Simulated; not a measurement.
# SnGe (model cell, started as wurtzite): phonons and vibrational spectra, part 2 of 2

Aim: the vibrations of SnGe (model cell, started as wurtzite), their spectra, and whether the structure is stable.

DFT LDA, scalar-relativistic, plane waves, PAW; PAW set soft_1.

So far. Step 3 (Relaxing to small forces for the phonons): The largest force component left is 4.6e-4 meV/Å and the pressure is 0.000 GPa, within the tolerances set. The cell now holds 27.71 Å³/atom. The relaxed cell has a = 4.268, c = 7.027 Å (conventional setting).

The structure was built from a prototype and need not be the compound's stable phase.

### 4. Linear response at the zone centre

The zone centre comes first: it holds the modes that light can see, as far as symmetry allows. No field response is asked, since the mesh shows no gap.

The input, input.yaml:

```yaml
crystal:
  lattice:
    - [4.2675118304, -2.9397e-06, 0.0]
    - [-2.1337533693, 3.6957751259, 0.0]
    - [0.0, 0.0, 7.0268211067]
  atoms:
    - { symbol: Ge, position: [0.3333333333, 0.6666666667, 0.0002850668] }
    - { symbol: Ge, position: [0.6666666667, 0.3333333333, 0.5002850668] }
    - { symbol: Sn, position: [0.3333333333, 0.6666666667, 0.3747149332] }
    - { symbol: Sn, position: [0.6666666667, 0.3333333333, 0.8747149332] }
kpoints:
  mp_grid: { grid: [12, 12, 6] }
hamiltonian:
  xc: lda
  pseudopotentials: { kind: paw, paw: { folder: soft_1 }, xc_functional: pbe }
scf:
  occupations: { method: methfessel_paxton, width: 0.2 }
output:
  eigenvalues: true
phonons:
  method: dfpt
```

Run with:

```
dft run input.yaml --threads 4 --pin off --max-ram 10240MiB --backend cpu --events-out ev --progress --plain --runs-dir out
```

Numbers of over 12 decimals in the logs are rounded to 6 here.

Log:

```text
[...]
Crystal: 4 atoms, lattice volume = 110.825 Å³
Basis set: ecut = 420 eV, 2177 PW (Γ), exchange–correlation on 60×60×96 points (8 copies of the dense FFT grid, shifted against one another)
Bands: 34, of which v1, the nominal top of the filled ones, is band 28 counted from 1 (27 counted from 0)
Symmetry: 12 space group operations
k-points: 242 of 864 (irreducible under 2 space group operations, time reversal used)
[...]
SCF iter   1: F=—  HF=-20190.746092 eV  |F-HF|=—  |Δ(HF+E_count)|=         —  Δρ=2.87e-2  dr2=1.08e0  ethr=3.10e-3  ⟨swp⟩=6.1  Hψ=35656  notcnv=0
[...]
SCF iter  10: F=-20190.413702 eV  HF=-20190.413702 eV  |F-HF|=7.28e-12  |Δ(HF+E_count)|=  1.46e-11  S|Δr|=    0.00e0  Δρ=6.28e-8  dr2=4.38e-12  ethr=1.00e-12  ⟨swp⟩=10.7  Hψ=46598  notcnv=0
SCF 1 converged in 10 iterations: F = -20190.413702 eV  dr2 = 4.38e-12
[...]
DFPT response loops at Γ: preconditioner auto → Kerker (q_TF=auto, 2.435 Å⁻¹) (partly filled bands, converged f_vac=0.067); β = 1.00, the filter's whole step (`scf.mixing.beta` (0.50) is not read by the response loops under this deck's `scf.mixing.preconditioner`; to damp them name `kerker` or `kerker_dos`, under which they read `scf.mixing.beta`, and type it under 1.00, their step now; both keys bind the ground state too); Broyden in place of MSR1
SCF converged after 10 iterations
[...]
Free energy (F): -20190.413702 eV
[...]
Internal energy: -20190.414611 eV  (E = F + TS)
E sigma→0 (E₀):  -20190.413930 eV
Entropy (-TS):   0.000909 eV (0.227 meV/atom)
Fermi energy:    8.194478 eV
[...]
--- Band table (eV; the first three rows and the last of 242) ---
  k-point 0: bands = [... 24 lower, 6.8413, 7.5597, 7.8955, 8.0807, 8.3013, 8.3013, 10.3433, 10.3433, ... 2 higher]
  k-point 1: bands = [... 24 lower, 6.9096, 6.9096, 7.9748, 8.1430, 8.1430, 8.8974, 10.5013, 10.5013, ... 2 higher]
  k-point 2: bands = [... 24 lower, 7.1083, 7.1083, 7.7921, 7.7921, 8.2087, 8.9701, 10.8717, 10.8717, ... 2 higher]
  k-point 241: bands = [... 24 lower, 4.8019, 4.8019, 6.1121, 6.1121, 9.5182, 9.5182, 11.9683, 11.9683, ... 2 higher]
--- Phonons (Γ-DFPT): 4 representative perturbations + reference, on 242 of 864 k-points (Σ response iterations 12) ---
  k mesh reduced under 2 symmetry operations, with k and −k counted as one. Each operation leaves every solved perturbation unchanged. A smaller set is not used because it would not reduce the number of displacements times k-points to solve
  ASR residual: 8.090e-5 → 0.000e0 eV/Å²; symmetrization residual: 1.946e-4 eV/Å²
  ASR residual per site (eV/Å²): 8.09e-5 8.09e-5 6.14e-5 6.14e-5
  Γ frequencies (cm⁻¹): 0.00 0.00 0.00 36.97 36.97 158.17 207.64 227.19 227.19 236.20 237.01 237.01
  non-analytic LO–TO correction: not included (Born effective charges unavailable; polar crystals: no LO–TO splitting at Γ)
```

Wall time 37 s (4 threads of AMD EPYC 9R45 (Zen 5), shared host); peak memory 3 GiB.

Numbers from this step:

```
sum-rule residual before enforcement                    : 8.09e-5 eV/Å²
point group                                             : 6mm
highest optical mode at the zone centre (no LO-TO term) : 237.0 cm⁻¹
lowest optical zone-centre mode                         : 36.97 cm⁻¹
```

Patterns of degenerate modes are one choice out of their space. The modes at Γ (shares of kinetic energy by element, %):

| mode | frequency (cm⁻¹) | symmetry | Ge % | Sn % |
| --- | --- | --- | --- | --- |
| 1 | 0.0 | acoustic | 38 | 62 |
| 2 | 0.0 | acoustic | 38 | 62 |
| 3 | 0.0 | acoustic | 38 | 62 |
| 4 | 37.0 | E2 | 38 | 62 |
| 5 | 37.0 | E2 | 38 | 62 |
| 6 | 158.2 | B1 | 9 | 91 |
| 7 | 207.6 | B1 | 91 | 9 |
| 8 | 227.2 | E2 | 62 | 38 |
| 9 | 227.2 | E2 | 62 | 38 |
| 10 | 236.2 | A1 | 62 | 38 |
| 11 | 237.0 | E1 | 62 | 38 |
| 12 | 237.0 | E1 | 62 | 38 |

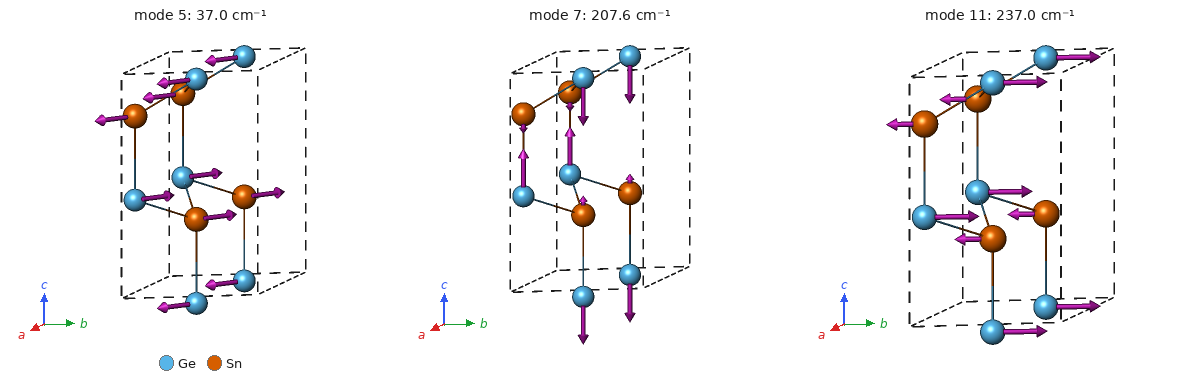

Displacement patterns of modes 5, 7 and 11 at Γ; arrows are exaggerated. 2×1×1 cells are drawn. Some periodic images of atoms are drawn too.

Before it was imposed, the acoustic sum rule was missed by 8.1e-5 eV/Å². Small misses are needed for a sound result but don't prove that mesh and cutoff are converged. The lowest optical mode is real, 37.0 cm⁻¹.

### 5. Response at finite wavevector

Stability and thermal properties need the whole zone. Linear response on a 3×3×2 q mesh gives force constants as far as a supercell of that size would.

input.yaml, as its differences from that of step 4:

```diff
@@ -21 +21,9 @@
   method: dfpt
+  qmesh: [3, 3, 2]
+  temperatures: { t_max: 1000, t_step: 50 }
+  qpath:
+    path:
+      - [[0.0, 0.0, 0.0], [0.5, 0.0, 0.0], [0.33333333, 0.33333333, 0.0], [0.0, 0.0, 0.0], [0.0, 0.0, 0.5], [0.5, 0.0, 0.5], [0.33333333, 0.33333333, 0.5], [0.0, 0.0, 0.5]]
+      - [[0.5, 0.0, 0.5], [0.5, 0.0, 0.0]]
+      - [[0.33333333, 0.33333333, 0.5], [0.33333333, 0.33333333, 0.0]]
+    npoints: 10
```

Log:

```text
Warning: phonons: the dynamical matrix that this run interpolates holds no multipole term above the dipole-dipole one, and a site of this crystal is no centre of inversion, so its interpolated transverse optical and acoustic branches and sound speeds can stay off near Gamma, and the density of states and the thermodynamics with them. What a run solves at a wave vector of phonons.qpoints, Gamma apart, where the deck admits one, is free of this, and under fd what a larger phonons.supercell samples
[...]
Crystal: 4 atoms, lattice volume = 110.825 Å³
Basis set: ecut = 420 eV, 2177 PW (Γ), exchange–correlation on 60×60×96 points (8 copies of the dense FFT grid, shifted against one another)
Bands: 34, of which v1, the nominal top of the filled ones, is band 28 counted from 1 (27 counted from 0)
Symmetry: 12 space group operations
k-points: 76 of 864 (time reversal used)
[...]
SCF iter   1: F=—  HF=-20190.746090 eV  |F-HF|=—  |Δ(HF+E_count)|=         —  Δρ=2.87e-2  dr2=1.08e0  ethr=3.10e-3  ⟨swp⟩=6.1  Hψ=11189  notcnv=0
[...]
SCF iter  10: F=-20190.413702 eV  HF=-20190.413702 eV  |F-HF|=3.64e-12  |Δ(HF+E_count)|=  2.55e-11  S|Δr|=    0.00e0  Δρ=6.29e-8  dr2=4.41e-12  ethr=1.00e-12  ⟨swp⟩=10.3  Hψ=14387  notcnv=0
SCF 1 converged in 10 iterations: F = -20190.413702 eV  dr2 = 4.41e-12
[...]
SCF iter   7: F=-20190.413702 eV  HF=-20190.413702 eV  |F-HF|=7.28e-12  |Δ(HF+E_count)|=  7.28e-12  S|Δr|=    0.00e0  Δρ=5.16e-8  dr2=1.66e-12  ethr=1.00e-12  ⟨swp⟩=2.1  Hψ=5182  notcnv=0
SCF 2 converged in 7 iterations: F = -20190.413702 eV  dr2 = 1.66e-12
[...]
phonons: the bands overlap, so this run is a metal and interpolates without the dipole-dipole term. If the crystal is really an insulator or semiconductor, its LO-TO splitting is missing
NSCF: frozen V_eff on 76 k-points
[...]
DFPT response loops at q = (0, 0, 0) (fractional): preconditioner auto → Kerker (q_TF=auto, 2.435 Å⁻¹) (partly filled bands, converged f_vac=0.067); β = 1.00, the filter's whole step (`scf.mixing.beta` (0.50) is not read by the response loops under this deck's `scf.mixing.preconditioner`; to damp them name `kerker` or `kerker_dos`, under which they read `scf.mixing.beta`, and type it under 1.00, their step now; both keys bind the ground state too); Broyden in place of MSR1
[...]
SCF converged after 10 iterations
[...]
Free energy (F): -20190.413702 eV
[...]
Internal energy: -20190.414611 eV  (E = F + TS)
E sigma→0 (E₀):  -20190.413930 eV
Entropy (-TS):   0.000909 eV (0.227 meV/atom)
Fermi energy:    8.194478 eV
[...]
--- Band table (eV; the first three rows and the last of 76) ---
  k-point 0: bands = [... 24 lower, 6.8413, 7.5597, 7.8955, 8.0807, 8.3013, 8.3013, 10.3433, 10.3433, ... 2 higher]
  k-point 1: bands = [... 24 lower, 6.9096, 6.9096, 7.9748, 8.1430, 8.1430, 8.8974, 10.5013, 10.5013, ... 2 higher]
  k-point 2: bands = [... 24 lower, 7.1083, 7.1083, 7.7921, 7.7921, 8.2087, 8.9701, 10.8717, 10.8717, ... 2 higher]
  k-point 75: bands = [... 24 lower, 4.3291, 4.3291, 6.3455, 6.3455, 9.2692, 9.2692, 11.9262, 11.9262, ... 2 higher]
--- Phonons (Γ-DFPT): 4 representative perturbations + reference (Σ response iterations 13) ---
  ASR residual: 5.051e-5 → 0.000e0 eV/Å²; symmetrization residual: 1.121e-5 eV/Å²
  ASR residual per site (eV/Å²): 1.37e-5 1.37e-5 5.05e-5 5.05e-5
[...]
--- Phonons (arbitrary-q DFPT): 6 irreducible q on the 3×3×2 mesh ---
  q = [0.0000, 0.0000, 0.0000] (star 1, of the zone-centre solve; hermiticity 1.07e-6, symmetrization 5.36e-7): -0.00 -0.00 0.00 36.97 36.97 158.17 207.64 227.19 227.19 236.20 237.01 237.01
  q = [0.0000, 0.0000, -0.5000] (star 1, 4 solved perturbations in 1072 linear systems a pass and spin channel, the states on 436 of 864 k-point pairs; hermiticity 1.23e-5, symmetrization 2.36e-6): 36.56 36.56 36.56 36.56 102.65 102.65 225.99 225.99 232.29 232.29 232.29 232.29
[...]
sum rule: each row above includes the acoustic sum rule's correction from the zone centre's row sums; it moved no ω² by more than (0.34 cm⁻¹)²
  mesh force constants: q→R imaginary residual 1.25e-16; ASR residual 5.051e-5 → 0.000e0 eV/Å²; symmetrization residual 7.105e-15 eV/Å²
  interpolated dispersion: 93 rows × 12 modes
  density of states and harmonic sums: on the 18×18×10 q-mesh, interpolated from the force constants of a 3×3×2 supercell (no non-analytic term)
  largest difference from the sums on the solved wave vectors: F 3.95e-2 eV, S 5.38e-5 and C_V 1.43e-5 eV/K
  zero-point energy: 0.112054 eV/cell   skipped modes (ω ≤ 0): 3   left out of the sums: 7.72e-5 of the cell's modes: C_V's classical limit lies that fraction below 3 k_B per atom; for a crystal, a wire or a layer, F and S can be off by more, and a phonons.interpolated_qmesh denser along its periods is the remedy for the sampling
```

Run time: 13 min. Hardware: 4 threads; peak memory 5.9 GiB.

This step gave:

```
sum-rule residual before enforcement                       : 5.05e-5 eV/Å²
lowest frequency on the path                               : 0 cm⁻¹
highest frequency on the path or at a solved wavevector    : 237.0 cm⁻¹
mean frequency                                             : 150.6 cm⁻¹
Debye temperature (second moment)                          : 313 K
logarithmic mean frequency                                 : 126.3 cm⁻¹
lowest mode on the q mesh (acoustic modes at Γ apart)      : 36.56 cm⁻¹
zero-point energy per atom                                 : 28.01 meV
heat capacity at 300 K                                     : 23.65 J/(mol atoms K)
vibrational entropy at 300 K                               : 38.12 J/(mol atoms K)
edges of the widest gap between branches, on path and mesh : 158.2, 182.6 cm⁻¹
```

Frequencies (cm⁻¹) solved at each irreducible wavevector; negative means imaginary. Frequencies by wavevector, by row:

| q in reciprocal lattice units | star | mode 1 | mode 2 | mode 3 | mode 4 | mode 10 | mode 11 | mode 12 |
| --- | --- | --- | --- | --- | --- | --- | --- | --- |
| 0 0 0 | 1 | 0 | 0 | 0 | 37 | 236.2 | 237 | 237 |
| 0 0 -0.5 | 1 | 36.6 | 36.6 | 36.6 | 36.6 | 232.3 | 232.3 | 232.3 |
| 0 0.3333 0 | 6 | 39.4 | 49.2 | 55.6 | 77.6 | 227.5 | 231.2 | 234.5 |
| 0 0.3333 -0.5 | 6 | 50.1 | 50.1 | 57.3 | 57.3 | 224.8 | 228.9 | 228.9 |
| 0.3333 0.3333 0 | 2 | 73 | 73.2 | 73.2 | 75.4 | 226.1 | 226.1 | 234.9 |
| 0.3333 0.3333 -0.5 | 2 | 47.6 | 47.6 | 77.5 | 77.5 | 223.7 | 226.9 | 226.9 |

Interpolated from a 3×3×2 q mesh. The phonon branches at the labelled points (cm⁻¹):

| point | branch 1 | branch 2 | branch 3 | branch 4 | branch 9 | branch 10 | branch 11 | branch 12 |
| --- | --- | --- | --- | --- | --- | --- | --- | --- |
| Γ | 0 | 0 | 0 | 37 | 227 | 236 | 237 | 237 |
| M | 35 | 44 | 66 | 67 | 222 | 225 | 230 | 233 |
| K | 73 | 73 | 73 | 75 | 226 | 226 | 226 | 235 |
| Γ | 0 | 0 | 0 | 37 | 227 | 236 | 237 | 237 |
| A | 37 | 37 | 37 | 37 | 232 | 232 | 232 | 232 |
| L | 44 | 44 | 47 | 47 | 223 | 223 | 226 | 226 |
| H | 48 | 48 | 78 | 78 | 224 | 224 | 227 | 227 |
| A | 37 | 37 | 37 | 37 | 232 | 232 | 232 | 232 |
| jump to L | 44 | 44 | 47 | 47 | 223 | 223 | 226 | 226 |
| M | 35 | 44 | 66 | 67 | 222 | 225 | 230 | 233 |
| jump to H | 48 | 48 | 78 | 78 | 224 | 224 | 227 | 227 |
| K | 73 | 73 | 73 | 75 | 226 | 226 | 226 | 235 |

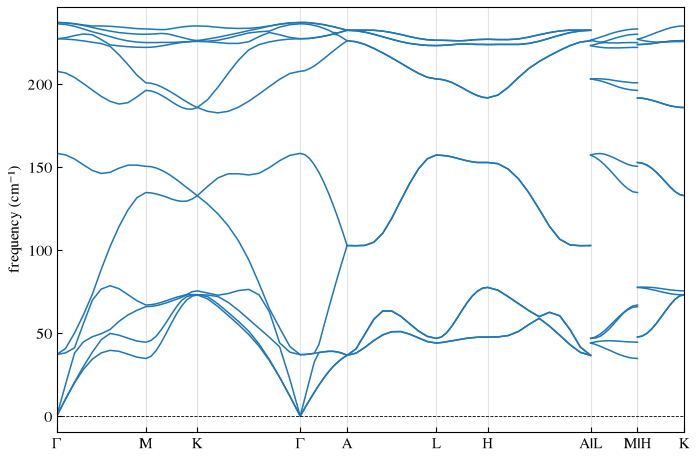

Phonon branches along the path.

The phonon density of states has structure finer than the step of the table below, so its rows give means over 20 cm⁻¹, whole bins alone (the curve runs from 1 to 237 cm⁻¹). Peaks (cm⁻¹: height): 51.0: 0.189, 147.0: 0.0820, 225.0: 0.444.

Tetrahedra on a 18×18×10 mesh, mean over bins of 2 cm-1. Interpolated from a 3×3×2 q mesh. Table of phonon density of states by wavenumber; means over each step:

| wavenumber (cm⁻¹) | phonon density of states (1/cm⁻¹/cell) |
| --- | --- |
| 20 | 0.00330 |
| 40 | 0.0589 |
| 60 | 0.117 |
| 80 | 0.0280 |
| 100 | 0.00864 |
| 120 | 0.0189 |
| 140 | 0.0492 |
| 160 | 0.0158 |
| 180 | 0.0110 |
| 200 | 0.0559 |
| 220 | 0.162 |

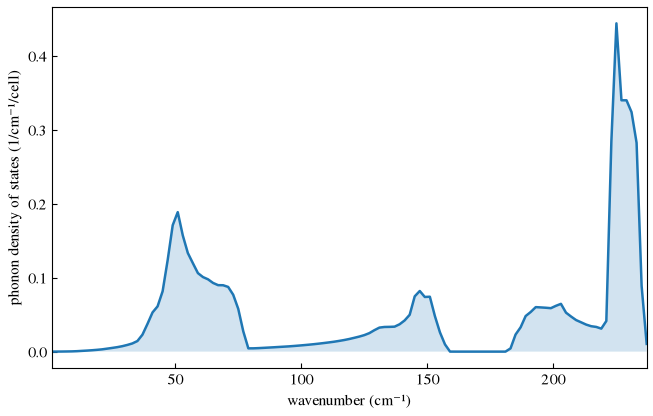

Phonon density of states, plotted against wavenumber.

The partial phonon density of states has structure finer than the step of the table below, so its rows give means over 20 cm⁻¹, whole bins alone (the curve runs from -10 to 254 cm⁻¹). Peaks (cm⁻¹: height): Ge 51.5: 0.0636, 199.3: 0.0545, 225.9: 0.237; Sn 51.5: 0.112, 147.8: 0.0677, 225.9: 0.129.

Phonopy on the run's constants, 15x15x9 mesh, Gaussian sigma 2.0 cm-1. Interpolated from a 3×3×2 q mesh. Table of partial phonon density of states by wavenumber; means over each step; values in 1/cm⁻¹/cell:

| wavenumber (cm⁻¹) | Ge | Sn |
| --- | --- | --- |
| 0 | 4.7e-5 | 7.6e-5 |
| 20 | 0.00134 | 0.00221 |
| 40 | 0.0219 | 0.0378 |
| 60 | 0.0410 | 0.0744 |
| 80 | 0.00995 | 0.0189 |
| 100 | 0.00281 | 0.00561 |
| 120 | 0.00563 | 0.0139 |
| 140 | 0.00740 | 0.0402 |
| 160 | 0.00134 | 0.0156 |
| 180 | 0.0111 | 7.1e-4 |
| 200 | 0.0456 | 0.00916 |
| 220 | 0.105 | 0.0558 |
| 240 | 0.0467 | 0.0258 |

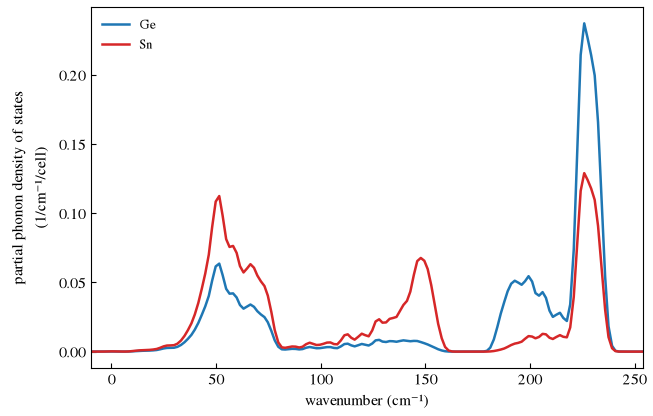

Partial phonon density of states, plotted against wavenumber.

Harmonic thermodynamic functions per atom, from the density of states. Interpolated from a 3×3×2 q mesh. Thermodynamic functions, by row:

| T (K) | F_vib (meV/atom) | S (J/mol-atom/K) | C_V (J/mol-atom/K) |
| --- | --- | --- | --- |
| 0 | 28.01 | 0 | 0 |
| 50 | 26.88 | 6.175 | 9.1 |
| 100 | 21.35 | 15.05 | 16.71 |
| 200 | -1.86 | 28.79 | 22.2 |
| 300 | -36.81 | 38.12 | 23.65 |
| 400 | -80.04 | 45.01 | 24.2 |
| 500 | -129.6 | 50.44 | 24.46 |
| 600 | -184.3 | 54.91 | 24.61 |
| 700 | -243.2 | 58.71 | 24.69 |
| 800 | -305.8 | 62.01 | 24.75 |
| 900 | -371.6 | 64.93 | 24.79 |
| 1000 | -440.3 | 67.54 | 24.82 |

Harmonic mean-square displacement, third of the trace. Interpolated from a 3×3×2 q mesh. Mean square displacements, by row:

| T (K) | Ge1 U_eq (Å²) | Ge2 U_eq (Å²) | Sn3 U_eq (Å²) | Sn4 U_eq (Å²) |
| --- | --- | --- | --- | --- |
| 0 | 0.00193 | 0.00193 | 0.00163 | 0.00163 |
| 100 | 0.00416 | 0.00416 | 0.00401 | 0.00401 |
| 300 | 0.01116 | 0.01116 | 0.0112 | 0.0112 |
| 600 | 0.02205 | 0.02205 | 0.02223 | 0.02223 |

Symmetry leaves 6 wavevectors to solve. The lowest mode among them, the acoustic zeros apart, lies at q = (0, 0, -0.5) and is real, 36.6 cm⁻¹.

### 6. Isotope substitution, element Ge, natural mass 72.63 amu

An isotope changes the mass and not the force constants, so no new electronic calculation is needed; the shifts show which modes move this element.

The same force constants with the mass of Ge changed from 72.630 to 75.921 u (phonopy, no LO-TO term). Both lists are sorted by frequency; levels can cross, so a row need not hold one and the same mode. Modes under 3 cm⁻¹ are left out. Isotope shifts, by row, the first 40 of 45 rows:

| q | rank | natural mass (cm⁻¹) | changed mass (cm⁻¹) |
| --- | --- | --- | --- |
| 0 0 0 | 4 | 36.97 | 36.66 |
| 0 0 0 | 5 | 36.97 | 36.66 |
| 0 0 0 | 6 | 158.2 | 157.8 |
| 0 0 0 | 7 | 207.6 | 203.5 |
| 0 0 0 | 8 | 227.2 | 224.1 |
| 0 0 0 | 9 | 227.2 | 224.1 |
| 0 0 0 | 10 | 236.2 | 233 |
| 0 0 0 | 11 | 237 | 233.8 |
| 0 0 0 | 12 | 237 | 233.8 |
| 0 0 -0.5 | 1 | 36.56 | 36.25 |
| 0 0 -0.5 | 2 | 36.56 | 36.25 |
| 0 0 -0.5 | 3 | 36.56 | 36.25 |
| 0 0 -0.5 | 4 | 36.56 | 36.25 |
| 0 0 -0.5 | 5 | 102.7 | 101.9 |
| 0 0 -0.5 | 6 | 102.7 | 101.9 |
| 0 0 -0.5 | 7 | 226 | 222.7 |
| 0 0 -0.5 | 8 | 226 | 222.7 |
| 0 0 -0.5 | 9 | 232.3 | 229.1 |
| 0 0 -0.5 | 10 | 232.3 | 229.1 |
| 0 0 -0.5 | 11 | 232.3 | 229.1 |
| 0 0 -0.5 | 12 | 232.3 | 229.1 |
| 0 0.3333 0 | 1 | 39.39 | 39.06 |
| 0 0.3333 0 | 2 | 49.22 | 48.82 |
| 0 0.3333 0 | 3 | 55.65 | 55.2 |
| 0 0.3333 0 | 4 | 77.63 | 77.05 |
| 0 0.3333 0 | 5 | 110.4 | 109.5 |
| 0 0.3333 0 | 6 | 148.4 | 148.3 |
| 0 0.3333 0 | 7 | 188.2 | 184.2 |
| 0 0.3333 0 | 8 | 219.3 | 216.1 |
| 0 0.3333 0 | 9 | 223.1 | 220 |
| 0 0.3333 0 | 10 | 227.5 | 224.2 |
| 0 0.3333 0 | 11 | 231.2 | 228 |
| 0 0.3333 0 | 12 | 234.5 | 231.1 |
| 0 0.3333 -0.5 | 1 | 50.08 | 49.67 |
| 0 0.3333 -0.5 | 2 | 50.08 | 49.67 |
| 0 0.3333 -0.5 | 3 | 57.27 | 56.82 |
| 0 0.3333 -0.5 | 4 | 57.27 | 56.82 |
| 0 0.3333 -0.5 | 5 | 136.6 | 135.8 |
| 0 0.3333 -0.5 | 6 | 136.6 | 135.8 |
| 0 0.3333 -0.5 | 7 | 210.5 | 207.1 |

A mode of this element alone would shift by -2.19 %. The highest zone-centre frequency without the field goes from 237.0 to 233.8 cm⁻¹ (-1.4 %). The product of the frequency ratios over all optical modes at Γ is 0.898; the product rule, (m/m′)^(3k/2) (M′/M)^(3/2) with k = 2 such atoms and M the mass of the cell, gives 0.898.

### 7. Isotope substitution, element Sn, natural mass 118.71 amu

The same for Sn, from 118.71 to 123.91 u.

A mode of this element alone would shift by -2.12 %. The highest zone-centre frequency without the field goes from 237.0 to 235.1 cm⁻¹ (-0.8 %). The product of the frequency ratios over all optical modes at Γ is 0.916; the product rule, (m/m′)^(3k/2) (M′/M)^(3/2) with k = 2 such atoms and M the mass of the cell, gives 0.915.

### 8. What came out

```json
{"space group after relaxation (within 0.01 Å)": "P6_3mc", "volume per atom": "27.7 Å³", "electronic character": "no gap on this mesh", "highest optical mode at the zone centre (no LO-TO term)": "237 cm⁻¹", "lowest optical zone-centre mode": "37.0 cm⁻¹", "lowest mode on the q mesh (acoustic modes at Γ apart)": "36.6 cm⁻¹", "highest frequency on the path or at a solved wavevector": "237 cm⁻¹", "zero-point energy per atom": "28.0 meV", "heat capacity at 300 K": "23.6 J/(mol atoms K)", "vibrational entropy at 300 K": "38.1 J/(mol atoms K)", "Debye temperature (second moment)": "313 K", "imaginary modes on the 3×3×2 q mesh": "none"}
```

**Reading.** The structure is a minimum as far as tested: no mode is imaginary at the 6 irreducible wavevectors of the 3×3×2 mesh, and the softest away from the acoustic zeros lies at 37 cm⁻¹. The optical modes at Γ span 37 to 237 cm⁻¹. On the path and the mesh, the widest gap between branches runs from 158 to 183 cm⁻¹. Where the functional closes the gap at Γ, the partly filled states at that one point of a Γ-centred mesh soften the zone-centre modes by up to a few per cent. With no gap, or one that is small against the smearing, the frequencies hang on the k mesh and the smearing, most of all near Kohn anomalies. Spin-orbit coupling is left out, which can matter for the heavy elements here. The PAW files were made for PBE and serve the other functionals too. The starting cell was built on a prototype and not taken from a measurement, so the phase need not exist. These are harmonic frequencies at zero temperature: anharmonic shifts, linewidths and thermal expansion are left out.

[Logs are printed without paths, hosts, clocks, repeated set-up lines and the standing remarks that a program may print on its own settings, such as how far it seeks lower states.]

[Hosts, paths, dates, database ids (printed as entryN), source tags and the programs' standing remarks are cut or masked in the printed files.]
